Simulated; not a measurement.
AlRu: single-point calculation

The run: single-point calculation of AlRu (Pm-3m, 4 atoms in the cell). Method and program: DFT, PBE, PAW with the program's default frozen-core files, scalar-relativistic, no spin polarisation.

It belongs to a series of runs on one base structure; here: bulk in the slab's orientation, PAW files. Figures and captions count atoms from 1; the log counts them from 0 in places.

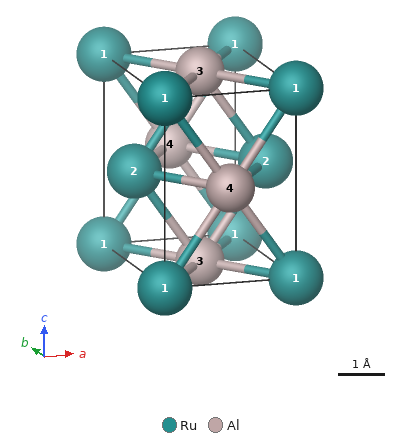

**Figure 1.** The input geometry (ball-and-stick view of the cell of the calculation, seen slightly off an axis; atoms are numbered from 1 in the order of the input). Near neighbours in the crystal (not all of them lie inside the picture): Ru has 8 Al at 2.60 Å; Al has 8 Ru at 2.60 Å.

Summary:

- outcome: converged
- space group (tolerance 0.01 Å): Pm-3m (221)
- electrons treated: 38
- free energy: −12834.9929 eV
- Fermi energy: 15.872 eV
- pressure: 0.03 GPa
- largest force (length of the vector): under 0.001 eV/Å
- hardware: 3 threads of Arm Neoverse V1, 24 GiB of memory available, shared host
- wall time: 3.1 s (CPU time 8.9 s)
- peak memory: 0.4 GiB

Input:
```yaml
crystal:
  lattice:
    - [0.0, 0.0, 3.004356964]
    - [3.004356964, -3.004356964, 0.0]
    - [3.004356964, 3.004356964, 0.0]
  atoms:
    - { symbol: Ru, position: [0.0, 0.0, 0.0] }
    - { symbol: Ru, position: [0.0, 0.5, 0.5] }
    - { symbol: Al, position: [0.5, 0.5, 0.0] }
    - { symbol: Al, position: [0.5, 0.0, 0.5] }
kpoints:
  mp_grid: { grid: [12, 9, 9] }
scf:
  occupations: { method: fermi_dirac, width: 0.1 }
hamiltonian:
  xc: pbe
  pseudopotentials: { kind: paw }
output:
  forces: true
  stress: true
  eigenvalues: true
  write_density: true
  write_potential: true
  elf: true
  volumetric_format: npy
```

Run as:
```bash
dft run input.yaml --threads 3 --pin off --max-ram 8192MiB --backend cpu --events-out ev --progress --plain --runs-dir out
```

Output:
```
Engine: dft, aarch64-unknown-linux-gnu
Pseudopotentials: kind: paw
Pseudopotential: Ru, paw, valence charge 16, recommended cutoff 420 eV (normal), Ru.paw
Pseudopotential: Al, paw, valence charge 3, recommended cutoff 420 eV (normal), Al.paw
Functional definition: PBE
  parameter kappa = 0.804
  parameter beta = 0.06672455060314922
  exchange = pbe_x(kappa = kappa, mu = beta*pi^2/3)
  correlation = pbe_c(beta = beta)
Crystal: 4 atoms, lattice volume = 54.236 Å³
Basis set: ecut = 420 eV, 1051 PW (Γ), exchange–correlation on 48×60×60 points (8 copies of the dense FFT grid, shifted against one another)
Bands: 23, of which v1, the nominal top of the filled ones, is band 19 counted from 1 (18 counted from 0)
Symmetry: 32 space group operations
Space group: Pm-3m (ITA 221), of the structure as read, at distance tolerance 3.8e-5 Å
k-points: 105 of 972
Non-local potential: Ru, projectors of the file, l = 0: 3, l = 1: 2, l = 2: 2, l = 3: 1
Non-local potential: Al, projectors of the file, l = 0: 2, l = 1: 2, l = 2: 1
PAW form: soft (Blöchl's): semilocal exchange-correlation on the pseudo side does not see the compensation charge
PAW one-centre angular grid: Ru, 590 points (default); XC on 64 Gauss nodes
PAW one-centre angular grid: Al, 110 points (default); XC on 64 Gauss nodes
Initial density: superposition of atomic densities (neutral atoms: chi_scale 0, normalization atom), corrected by the library's trained network
Initial wavefunctions: pseudopotential atomic-orbital guess
Functional: x = pbe(κ = 0.804, μ = 0.2195149727645171), c = pbe(β = 0.06672455060314922)
SCF iter   1: F=—  HF=-12834.993806 eV  |F-HF|=—  |Δ(HF+E_count)|=         —  Δρ=3.76e-3  dr2=7.74e-3  ethr=1.77e-3  ⟨swp⟩=5.5  Hψ=10172  notcnv=0
preconditioner: auto → Kerker (q_TF=auto, 2.571 Å⁻¹)  [metal: Δε(μ)=0.009 eV  Ē_g=5.895 eV  σ=0.100 eV  W_gap=0.02  n_scr=18 (ndim 8)  ℏωp=23.6 eV  f_vac=0.000  D(μ)=3.00/eV (n_scr^D=30)]
SCF iter   2: F=—  HF=-12834.993004 eV  |F-HF|=—  |Δ(HF+E_count)|=   8.01e-4  Δρ=1.75e-3  dr2=1.52e-3  ethr=2.04e-5  ⟨swp⟩=2.1  Hψ=4153  notcnv=0
SCF iter   3: F=—  HF=-12834.992758 eV  |F-HF|=—  |Δ(HF+E_count)|=   2.46e-4  Δρ=2.94e-4  dr2=2.42e-5  ethr=3.99e-6  ⟨swp⟩=2.0  Hψ=3418  notcnv=0
SCF iter   4: F=—  HF=-12834.992922 eV  |F-HF|=—  |Δ(HF+E_count)|=   1.64e-4  Δρ=3.88e-5  dr2=7.82e-7  ethr=6.38e-8  ⟨swp⟩=2.4  Hψ=4116  notcnv=0
SCF iter   5: F=—  HF=-12834.992922 eV  |F-HF|=—  |Δ(HF+E_count)|=   4.02e-9  Δρ=1.31e-5  dr2=1.02e-7  ethr=2.06e-9  ⟨swp⟩=1.6  Hψ=2983  notcnv=0
SCF iter   6: F=-12834.992922 eV  HF=-12834.992922 eV  |F-HF|=2.24e-9  |Δ(HF+E_count)|=   1.69e-8  Δρ=3.45e-6  dr2=5.33e-9  ethr=2.63e-10  ⟨swp⟩=7.1  Hψ=13176  notcnv=0
SCF 1 converged in 6 iterations: F = -12834.992922 eV  dr2 = 5.33e-9
  greatest PAW one-centre occupation: 0.998 electrons in one spin orbital (limit 2), on the Ru atom at site 1 (counted from 0), in its partial waves of l = 0
SCF converged after 6 iterations
Free energy (F): -12834.992922 eV
Harris-Foulkes:  -12834.992922 eV  (|F-HF|=2.24e-9)
Internal energy: -12834.892278 eV  (E = F + TS)
E sigma→0 (E₀):  -12834.942600 eV
Entropy (-TS):   -0.100644 eV (-25.161 meV/atom)
Fermi energy:    15.871597 eV
--- Per-component energies (eV) ---
  E_band       = -248.144527
  E_kinetic    = 1085.201352
  E_local      = -3620.379990  (includes V_loc(G=0)·N_el)
  E_nonlocal   = 709.099016
  E_hartree    = 1286.178195
  E_xc         = -463.954550
  E_vxc        = -540.792276  (∫ρ·V_xc dr)
  E_paw        = -7858.329072  (= ΣΔE_a)
  E_vpaw       = -453.624851  (= ΣTr[D̂ρ^β])
  E_aug_tail   = -0.000339  (compensation charges beyond the density's cutoff)
  E_ewald      = -3972.706891
  E_smearing   = -0.100644  (= −TS)
  E_closure    = -0.000000  (closes the sum)
  Σ components = -12834.992922   (vs F -12834.992922, Δ=0.00e0)
--- Forces (eV/Å), atoms counted from 1 ---
  atom   1  Ru     0.00000000     0.00000000    -0.00000000
  atom   2  Ru     0.00000000    -0.00000000    -0.00000000
  atom   3  Al    -0.00000000     0.00000000    -0.00000000
  atom   4  Al    -0.00000000     0.00000000    -0.00000000
  max |Σ_I F_I| component: 7.69e-29 eV/Å
--- Stress (GPa, compression-positive) ---
        0.019001      -0.000000       0.000000
        0.000000       0.019001      -0.000000
        0.000000      -0.000000       0.054465
  P = ⅓ Tr σ = 0.0308 GPa (0.308 kbar)
--- Band table (eV; the first three rows and the last of 105) ---
  k-point 0: bands = ["-55.9259", "-55.8968", "-26.0529", "-26.0529", "-25.8787", "-25.8787", "-25.8765", "-25.8425", "6.2823", "9.9017", "12.3685", "12.3712", "12.8613", "14.5162", "14.5162", "14.7232", "14.7232", "16.0394", "16.0403", "16.0403", "17.3697", "21.0942", "21.8885"]
  k-point 1: bands = ["-55.9250", "-55.8977", "-26.0482", "-26.0477", "-25.8845", "-25.8840", "-25.8755", "-25.8435", "6.3993", "9.9304", "12.4109", "12.4119", "12.6384", "14.4003", "14.4838", "14.7358", "14.7594", "15.8882", "15.9509", "15.9965", "17.5070", "21.2429", "21.6548"]
  k-point 2: bands = ["-55.9225", "-55.9002", "-26.0345", "-26.0327", "-25.9011", "-25.8993", "-25.8726", "-25.8465", "6.7436", "9.9075", "12.2108", "12.5182", "12.5371", "14.1090", "14.3931", "14.7784", "14.8646", "15.4616", "15.7274", "15.8721", "17.8704", "21.0866", "21.3290"]
  k-point 104: bands = ["-55.8973", "-55.8964", "-26.0522", "-26.0514", "-26.0500", "-26.0472", "-25.8504", "-25.8452", "9.9202", "9.9350", "12.7395", "12.9459", "13.9845", "13.9853", "14.4616", "14.4959", "14.7094", "14.7609", "15.2901", "15.2911", "17.3746", "17.4390", "21.0923"]
```

File rho_z.tsv:
```
# z_ang	rho[e/angstrom^3]
# format = dft-planar-average/11
# lattice	0.000000000	0.000000000	3.004356964
# lattice	3.004356964	-3.004356964	0.000000000
# lattice	3.004356964	3.004356964	0.000000000
# sites	4
# site	44	0.000000000	0.000000000	0.000000000
# site	44	3.004356964	0.000000000	0.000000000
# site	13	1.502178482	-1.502178482	1.502178482
# site	13	1.502178482	1.502178482	1.502178482
0.000000	1.203998e0
0.141627	1.153524e0
0.283253	1.011183e0
0.424880	8.083248e-1
0.566507	5.988663e-1
0.708134	4.354584e-1
0.849760	3.411127e-1
0.991387	3.043813e-1
1.133014	3.043813e-1
1.274641	3.411127e-1
1.416267	4.354584e-1
1.557894	5.988663e-1
1.699521	8.083248e-1
1.841148	1.011183e0
1.982774	1.153524e0
2.124401	1.203998e0
2.266028	1.153524e0
2.407655	1.011183e0
2.549281	8.083248e-1
2.690908	5.988663e-1
2.832535	4.354584e-1
2.974162	3.411127e-1
3.115788	3.043813e-1
3.257415	3.043813e-1
3.399042	3.411127e-1
3.540669	4.354584e-1
3.682295	5.988663e-1
3.823922	8.083248e-1
3.965549	1.011183e0
4.107176	1.153524e0
```

File v_z.tsv:
```
# z_ang	v_es[eV]	v_tot[eV]
# format = dft-planar-average/11
# xc	pbe
# density_cutoff_ev	1680
# datasets	Ru=:simpson_from_first_knot:soft	Al=:simpson_from_first_knot:soft
# lattice	0.000000000	0.000000000	3.004356964
# lattice	3.004356964	-3.004356964	0.000000000
# lattice	3.004356964	3.004356964	0.000000000
# sites	4
# site	44	0.000000000	0.000000000	0.000000000
# site	44	3.004356964	0.000000000	0.000000000
# site	13	1.502178482	-1.502178482	1.502178482
# site	13	1.502178482	1.502178482	1.502178482
0.000000	-1.470447e0	-1.549693e1
0.141627	-8.336184e-1	-1.472169e1
0.283253	9.820181e-1	-1.248287e1
0.424880	3.736245e0	-9.055701e0
0.566507	7.088938e0	-4.921249e0
0.708134	1.047140e1	-9.175112e-1
0.849760	1.311193e1	2.131243e0
0.991387	1.443148e1	3.701349e0
1.133014	1.443148e1	3.701349e0
1.274641	1.311193e1	2.131243e0
1.416267	1.047140e1	-9.175112e-1
1.557894	7.088938e0	-4.921249e0
1.699521	3.736245e0	-9.055701e0
1.841148	9.820181e-1	-1.248287e1
1.982774	-8.336184e-1	-1.472169e1
2.124401	-1.470447e0	-1.549693e1
2.266028	-8.336184e-1	-1.472169e1
2.407655	9.820181e-1	-1.248287e1
2.549281	3.736245e0	-9.055701e0
2.690908	7.088938e0	-4.921249e0
2.832535	1.047140e1	-9.175112e-1
2.974162	1.311193e1	2.131243e0
3.115788	1.443148e1	3.701349e0
3.257415	1.443148e1	3.701349e0
3.399042	1.311193e1	2.131243e0
3.540669	1.047140e1	-9.175112e-1
3.682295	7.088938e0	-4.921249e0
3.823922	3.736245e0	-9.055701e0
3.965549	9.820181e-1	-1.248287e1
4.107176	-8.336184e-1	-1.472169e1
```

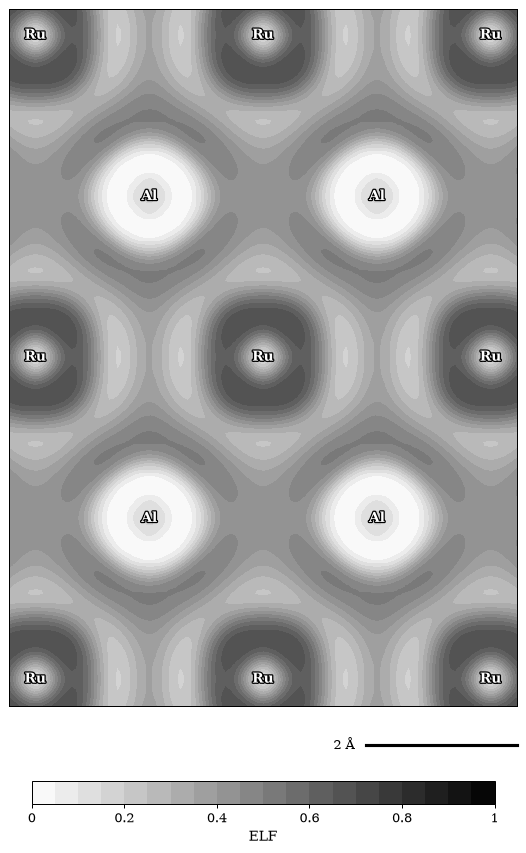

**Figure 2.** ELF on the (001) plane of the calculation cell. Al–Ru (2.60 Å): the ELF is about 0.40 at the midpoint; no localised pair between them. The strong features right at Ru lie inside the PAW spheres (semicore, d or f shells) and say nothing about bonding. In a PAW calculation such maps are meaningful between the atoms, not at the nuclei.

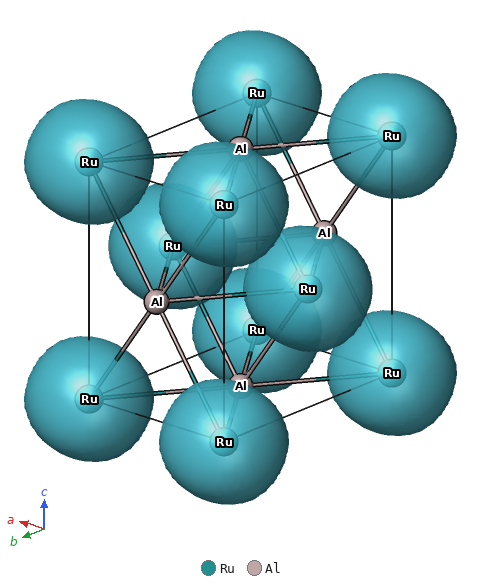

**Figure 3.** Isosurface of the valence electron density at 0.6 e/Å³ (cyan), seen at an oblique angle. Sticks mark near contacts. The outline is the calculation cell. At this value the density breaks into separate islands; it holds about 70 % of the electrons treated as valence (semicore included). It is pinched off along the Al–Ru (2.60 Å) contacts. On the grid the lowest density along these lines, outside the cores, is 0.26 e/Å³ (Al–Ru, 2.60 Å).
